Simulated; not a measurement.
# Single-point calculation of MoS

The run: single-point calculation of MoS (F-43m, 4 atoms in the cell). Method and program: DFT PBE+U, scalar-relativistic, plane waves, PAW, Ueff = 4.38 eV on Mo d, spin-polarised.

The structure was built on a prototype by a generator; it need not be a known phase. It belongs to a series of runs on one base structure; here: volume dafm0: 0.8 V/V0. Figures and captions count atoms from 1; the log counts them from 0 in places.

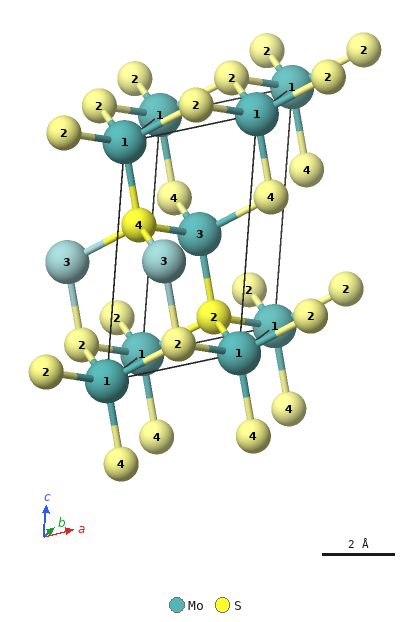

**Figure 1.** The input geometry (ball-and-stick view of the reduced cell, seen slightly off an axis; neighbours outside the cell are drawn fainter; atoms are numbered from 1 in the order of the input). An atom can appear more than once, as a periodic image.

## The input
```yaml
crystal:
  lattice:
    - [0.0, 2.7622918738, 2.7622918738]
    - [2.7622918738, 0.0, 2.7622918738]
    - [5.5245837476, 5.5245837476, 0.0]
  atoms:
    - { symbol: Mo, position: [1.0, 0.0, 0.0], spin: 2.0 }
    - { symbol: S, position: [0.25, 0.25, 0.125] }
    - { symbol: Mo, position: [1.0, 0.0, 0.5], spin: -2.0 }
    - { symbol: S, position: [0.25, 0.25, 0.625] }
basis:
  ecutwfc: 420
kpoints:
  mp_grid: { grid: [12, 12, 6] }
hamiltonian:
  xc: pbe
  hubbard: { sites: [{ species: Mo, l: d, u_eff: 4.38 }] }
scf:
  occupations: { method: gaussian, width: 0.1 }
output:
  forces: true
  stress: true
  eigenvalues: true
  populations: true
magnetization:
  spin_polarized: true
```

Run as:
```bash
dft run input.yaml --threads 1 --pin off --max-ram 2560MiB --backend cpu --events-out ev --progress --plain --runs-dir out
```

## Log
```
Mo: projections on atomic orbitals take those of the free atom [Ar 3d10] 4s2 4p6 4d5 5s1, of charge +0.00 (hamiltonian.pseudopotentials.projection_atoms); the dataset's partial waves leave at most 6.0e-6 of an orbital's norm unspanned inside its sphere
S: projections on atomic orbitals take those of the free atom [Ne] 3s2 3p4, of charge +0.00 (hamiltonian.pseudopotentials.projection_atoms); the dataset's partial waves leave at most 1.6e-7 of an orbital's norm unspanned inside its sphere
Engine: dft, x86_64-unknown-linux-gnu
Pseudopotentials: kind: paw
Pseudopotential: Mo, paw, valence charge 14, recommended cutoff 420 eV (normal), Mo.paw
Pseudopotential: S, paw, valence charge 6, recommended cutoff 420 eV (normal), S.paw
Functional definition: PBE
  parameter kappa = 0.804
  parameter beta = 0.06672455060314922
  exchange = pbe_x(kappa = kappa, mu = beta*pi^2/3)
  correlation = pbe_c(beta = beta)
Crystal: 4 atoms, lattice volume = 84.308 Å³
Basis set: ecut = 420 eV, 1701 PW (Γ), exchange–correlation on 54×54×108 points (8 copies of the dense FFT grid, shifted against one another)
Bands: 27, of which v1, the nominal top of the filled ones, is band 20 counted from 1 (19 counted from 0)
Symmetry: 6 space group operations
Space group: R3m (ITA 160), of the structure as read, at distance tolerance 4.4e-5 Å
Magnetic group: BNS 160.68 (UNI 1298), of the structure as read, at distance tolerance 4.4e-5 Å
k-points: 98 of 864 (time reversal used)
Non-local potential: Mo, projectors of the file, l = 0: 3, l = 1: 2, l = 2: 2, l = 3: 1
Non-local potential: S, projectors of the file, l = 0: 2, l = 1: 2, l = 2: 2
PAW form: soft (Blöchl's): semilocal exchange-correlation on the pseudo side does not see the compensation charge
PAW one-centre angular grid: Mo, 590 points (default); XC on 64 Gauss nodes
PAW one-centre angular grid: S, 110 points (default); XC on 64 Gauss nodes
Initial density: superposition of atomic densities (chi_scale 0.1, normalization cell)
Starting moments: Σ|m| = 4 μB on 2 of 4 sites
Starting magnetic order: antiferromagnet; a translation exchanges its spin sublattices: spin-degenerate at every k-point
Initial wavefunctions: pseudopotential atomic-orbital guess
Functional: x = pbe(κ = 0.804, μ = 0.2195149727645171), c = pbe(β = 0.06672455060314922)
SCF iter   1: F=—  HF=-11707.614348 eV  |F-HF|=—  |Δ(HF+E_count)|=         —  Δρ=4.21e-2 (↑4.21e-2 ↓4.21e-2)  dr2=5.57e0  dr2_m=5.74e-1  M=0.000 μB ∫|m|=5.201 μB  β_m=1.00  ethr=3.10e-3  ⟨swp⟩=5.2  Hψ=11009  notcnv=0
preconditioner: auto → Kerker (q_TF=auto, 2.409 Å⁻¹)  [metal: Δε(μ)=0.014 eV  Ē_g=8.234 eV  σ=0.100 eV  W_gap=0.08  n_scr=22 (ndim 8)  ℏωp=19.8 eV  f_vac=0.000  D(μ)=3.92/eV (n_scr^D=28)]
spin=Collinear: Kerker preconditioning applied to the charge; magnetization (m = ρ↑ − ρ↓) channel mixes plain (no charge-response kernel on spin).
SCF iter   2: F=—  HF=-11707.770651 eV  |F-HF|=—  |Δ(HF+E_count)|=   1.56e-1  Δρ=2.29e-2 (↑2.29e-2 ↓2.29e-2)  dr2=2.00e0  dr2_m=1.00e-1  M=0.000 μB ∫|m|=6.195 μB  β_m=1.00  ethr=3.10e-3  ⟨swp⟩=2.0  Hψ=5434  notcnv=0  defer=152
SCF iter   3: F=—  HF=-11707.653087 eV  |F-HF|=—  |Δ(HF+E_count)|=   1.18e-1  Δρ=1.07e-2 (↑1.07e-2 ↓1.07e-2)  dr2=1.32e-1  dr2_m=4.72e-2  M=0.000 μB ∫|m|=6.695 μB  β_m=1.00  ethr=3.10e-3  ⟨swp⟩=2.1  Hψ=4702  notcnv=0  defer=157
SCF iter   4: F=—  HF=-11707.837700 eV  |F-HF|=—  |Δ(HF+E_count)|=   1.85e-1  Δρ=3.36e-3 (↑3.36e-3 ↓3.36e-3)  dr2=2.90e-2  dr2_m=3.68e-3  M=0.000 μB ∫|m|=6.893 μB  β_m=1.00  ethr=3.29e-4  ⟨swp⟩=2.9  Hψ=5575  notcnv=0  defer=163
SCF iter   5: F=—  HF=-11707.956170 eV  |F-HF|=—  |Δ(HF+E_count)|=   1.18e-1  Δρ=1.92e-3 (↑1.92e-3 ↓1.92e-3)  dr2=5.80e-3  dr2_m=1.55e-3  M=0.000 μB ∫|m|=7.016 μB  β_m=0.30  ethr=7.26e-5  ⟨swp⟩=2.0  Hψ=3438  notcnv=0  defer=163
Mixer restart at iter 5: flushing history
spin-set hold released at iteration 5 (site moments contracting): the magnetisation degrees of freedom join the quasi-Newton model from the next iteration; the mixer history was flushed
SCF iter   6: F=—  HF=-11708.028126 eV  |F-HF|=—  |Δ(HF+E_count)|=   7.20e-2  Δρ=2.08e-3 (↑2.08e-3 ↓2.08e-3)  dr2=5.02e-3  dr2_m=2.41e-3  M=0.000 μB ∫|m|=7.079 μB  β_m=0.65  ethr=1.45e-5  ⟨swp⟩=2.0  Hψ=3165  notcnv=0  defer=163
SCF iter   7: F=—  HF=-11708.125796 eV  |F-HF|=—  |Δ(HF+E_count)|=   9.77e-2  Δρ=1.24e-3 (↑1.24e-3 ↓1.24e-3)  dr2=1.69e-3  dr2_m=9.48e-4  M=0.000 μB ∫|m|=7.288 μB  β_m=0.82  ethr=1.26e-5  ⟨swp⟩=2.4  Hψ=4923  notcnv=0  defer=163
SCF iter   8: F=—  HF=-11708.127781 eV  |F-HF|=—  |Δ(HF+E_count)|=   1.99e-3  Δρ=3.43e-4 (↑3.43e-4 ↓3.43e-4)  dr2=2.54e-4  dr2_m=5.65e-5  M=0.000 μB ∫|m|=7.324 μB  β_m=0.91  ethr=4.22e-6  ⟨swp⟩=2.0  Hψ=4353  notcnv=0  defer=157
SCF iter   9: F=—  HF=-11708.128053 eV  |F-HF|=—  |Δ(HF+E_count)|=   2.72e-4  Δρ=6.80e-5 (↑6.80e-5 ↓6.80e-5)  dr2=1.65e-5  dr2_m=7.59e-7  M=0.000 μB ∫|m|=7.340 μB  β_m=0.96  ethr=6.35e-7  ⟨swp⟩=2.0  Hψ=3698  notcnv=0  defer=157
SCF iter  10: F=—  HF=-11708.128074 eV  |F-HF|=—  |Δ(HF+E_count)|=   2.12e-5  Δρ=1.90e-5 (↑1.90e-5 ↓1.90e-5)  dr2=9.75e-7  dr2_m=1.05e-7  M=0.000 μB ∫|m|=7.340 μB  β_m=0.98  ethr=4.14e-8  ⟨swp⟩=2.0  Hψ=3593  notcnv=0  defer=158
SCF iter  11: F=-11708.128076 eV  HF=-11708.128075 eV  |F-HF|=1.88e-8  |Δ(HF+E_count)|=   1.67e-6  Δρ=4.22e-6 (↑4.22e-6 ↓4.22e-6)  dr2=4.62e-8  dr2_m=4.58e-9  M=0.000 μB ∫|m|=7.340 μB  ethr=2.50e-10  ⟨swp⟩=9.1  Hψ=12610  notcnv=0
SCF 1 converged in 11 iterations: F = -11708.128076 eV  dr2 = 4.62e-8
  greatest PAW one-centre occupation: 0.999 electrons in one spin orbital (limit 2), on the Mo atom at site 2 (counted from 0), in its partial waves of l = 0
```

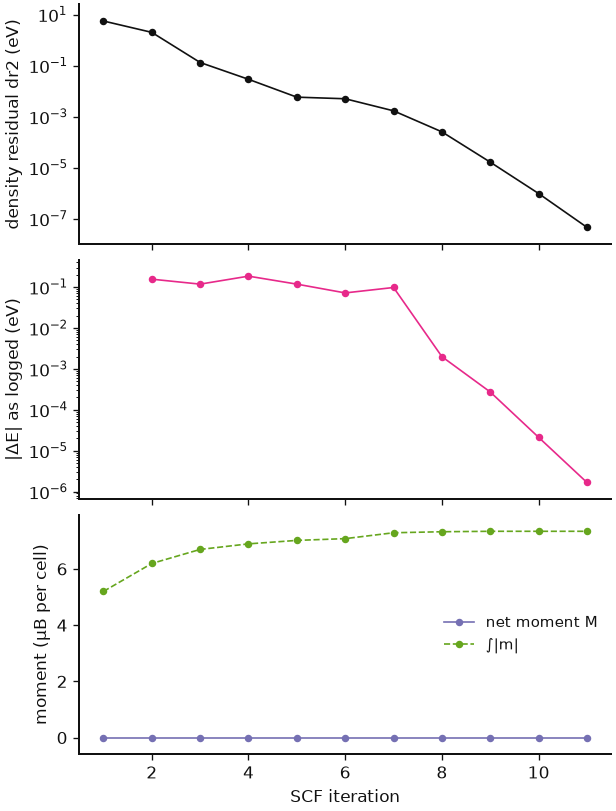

**Figure 2.** Convergence of the self-consistent field: density residual dr2, size of the energy change and magnetic moment against the SCF iteration. The residual falls at every step. The net moment stays at 0.0 μB per cell.

```
SCF converged after 11 iterations
Magnetization: 0.0000 μB (20.0000 up, 20.0000 down)
Absolute magnetization: 7.3390 μB (∫|ρ↑−ρ↓|, with the PAW one-centre terms)
Spin contamination: 3.5126 ħ² per cell (⟨S²⟩ above its minimum at these occupations)
Per-site moments (μB) at R_I (Å): [(2.3307665223700633, 0.9867886608434742), (-0.10053137112402596, 0.9867886608434742), (-2.330766522370063, 0.9867886608434739), (0.10053137112402613, 0.9867886608434739)]
Free energy (F): -11708.128076 eV
Harris-Foulkes:  -11708.128075 eV  (|F-HF|=1.88e-8)
Internal energy: -11708.115791 eV  (E = F + TS)
E sigma→0 (E₀):  -11708.121933 eV
Entropy (-TS):   -0.012284 eV (-3.071 meV/atom)
Fermi energy:    10.912030 eV
--- Per-component energies (eV) ---
  E_band       = -364.609586
  E_kinetic    = 1106.922444
  E_local      = -2882.192016  (includes V_loc(G=0)·N_el)
  E_nonlocal   = 350.871553
  E_hartree    = 1003.821243
  E_xc         = -561.842805
  E_vxc        = -633.572712  (∫ρ·V_xc dr)
  E_hubbard    = 5.355274  (on-site DFT+U / exact-exchange correction)
  E_vhub       = -11.336176  (the Hubbard potential's part of the band-sum identity)
  E_paw        = -7607.426935  (= ΣΔE_a)
  E_vpaw       = -302.947388  (= ΣTr[D̂ρ^β])
  E_aug_tail   = 0.000079  (compensation charges beyond the density's cutoff)
  E_ewald      = -3123.624628
  E_smearing   = -0.012284  (= −TS)
  E_closure    = 0.000000  (closes the sum)
  Σ components = -11708.128076   (vs F -11708.128076, Δ=0.00e0)
--- Forces (eV/Å), atoms counted from 1 ---
  atom   1  Mo     0.21829848     0.21829848    -0.21829848
  atom   2  S     -0.21830965    -0.21830965     0.21830965
  atom   3  Mo     0.21829848     0.21829848    -0.21829848
  atom   4  S     -0.21830965    -0.21830965     0.21830965
  max |Σ_I F_I| component: 2.23e-5 eV/Å
--- Stress (GPa, compression-positive) ---
       12.566026       1.112670      -1.112670
        1.112670      12.566026      -1.112670
       -1.112670      -1.112670      12.566026
  P = ⅓ Tr σ = 12.5660 GPa (125.660 kbar)
--- Band table (eV; the first three rows and the last of 196) ---
  k-point 0 ↑: bands = ["-50.9582", "-49.0045", "-25.2481", "-25.2481", "-25.1447", "-23.0925", "-23.0925", "-22.9361", "-3.6858", "-3.0750", "4.8935", "4.9083", "4.9083", "5.4023", "6.1149", "6.1149", "7.8448", "7.8448", "10.4265", "11.9691", "12.2899", "12.2899", "13.5426", "13.5426", "14.5552", "15.4995", "15.5751"]
  k-point 1 ↑: bands = ["-50.9584", "-49.0042", "-25.2481", "-25.2481", "-25.1446", "-23.0925", "-23.0925", "-22.9363", "-3.6454", "-3.1142", "4.7654", "4.9126", "4.9126", "5.4650", "6.1393", "6.1393", "7.7884", "7.7884", "10.5832", "12.2076", "12.2076", "12.2125", "13.7184", "13.7184", "14.5139", "15.3905", "15.5985"]
  k-point 2 ↑: bands = ["-50.9588", "-49.0036", "-25.2481", "-25.2481", "-25.1443", "-23.0925", "-23.0925", "-22.9367", "-3.5366", "-3.2204", "4.5759", "4.9210", "4.9210", "5.5232", "6.1931", "6.1931", "7.6723", "7.6723", "10.9539", "12.0778", "12.0778", "12.8069", "14.0610", "14.0610", "14.2625", "15.2371", "15.6158"]
  k-point 97 ↓: bands = ["-50.9548", "-49.0019", "-25.2896", "-25.2766", "-25.1370", "-23.1389", "-23.1222", "-22.9290", "-2.9341", "-2.8230", "4.7268", "4.9224", "5.5981", "5.8441", "6.0079", "6.5025", "7.3707", "8.6255", "9.1811", "9.4160", "10.5796", "11.9800", "13.1992", "13.8384", "14.3274", "14.9768", "16.9776"]
Occupation matrices written to [file]
--- Löwdin populations: 4 sites ---
  site symbol       q [e]    m [muB]
     0     Mo     13.5099     3.5259
     1      S      6.3071    -0.1873
     2     Mo     13.5099    -3.5259
     3      S      6.3071     0.1873
  spilling = 0.009152 (of n_electrons = 40.000000)
```

## File populations.tsv
```
# site	symbol	l	j	q_up	q_dn
# orbitals = lowdin
# n_electrons = 40.000000
# spilling = 0.009152
# projection_atom_Mo: [Ar 3d10] 4s2 4p6 4d5 5s1
# projection_atom_S: [Ne] 3s2 3p4
0	Mo	0_4S	-	0.989725	0.990056
0	Mo	0_5S	-	0.272989	0.222462
0	Mo	1_4P	-	2.994245	2.994142
0	Mo	2_4D	-	4.260950	0.785303
1	S	0_3S	-	0.836795	0.834344
1	S	1_3P	-	2.223120	2.412828
2	Mo	0_4S	-	0.990056	0.989725
2	Mo	0_5S	-	0.222462	0.272989
2	Mo	1_4P	-	2.994142	2.994245
2	Mo	2_4D	-	0.785303	4.260950
3	S	0_3S	-	0.834344	0.836795
3	S	1_3P	-	2.412828	2.223120
```

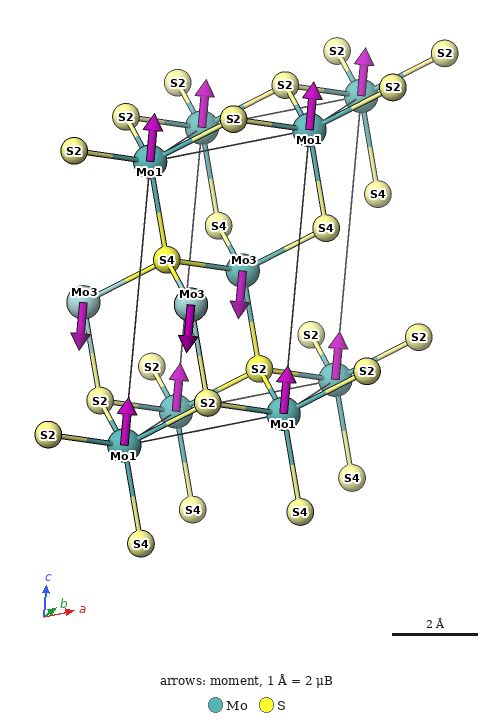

**Figure 3.** Magnetic moments of the sites as pink arrows (ball-and-stick view of the reduced cell, seen slightly off an axis; neighbours outside the cell are drawn fainter; atoms are numbered from 1 in the order of the input); small moments hardly show. The run is collinear, so the axis drawn is arbitrary. Site moments: Mo1 (2.33 μB); Mo3 (−2.33 μB); S4 (0.10 μB); S2 (−0.10 μB). They are counted near the atoms and needn't add up to the moment of the cell.

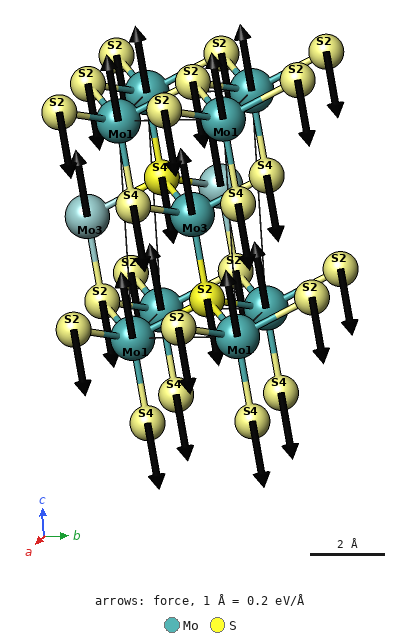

**Figure 4.** Forces on the atoms as black arrows (ball-and-stick view of the reduced cell, seen slightly off an axis; neighbours outside the cell are drawn fainter; atoms are numbered from 1 in the order of the input). The largest act on S2, S4 (0.38 eV/Å); Mo1, Mo3 (0.38 eV/Å). The geometry is not a stationary point of this energy.

## Key numbers

```tsv
quantity	value
outcome	converged
space group (tolerance 0.01 Å)	F-43m (216)
electrons treated	40
free energy	−11708.1281 eV
Fermi energy	10.912 eV
gap on the k-point mesh	none (metallic)
net moment of the cell	0.00 μB
integrated absolute moment	7.34 μB
pressure	12.57 GPa
largest force (length of the vector)	0.378 eV/Å
hardware	1 thread of AMD EPYC (Zen 5), 32 GiB of memory available, shared host
wall time	10 s
peak memory	0.7 GiB
```

## Remarks

The electronic state found may not be the lowest one. The cell is under a pressure of 12.6 GPa at this level, so it is not at its equilibrium volume.
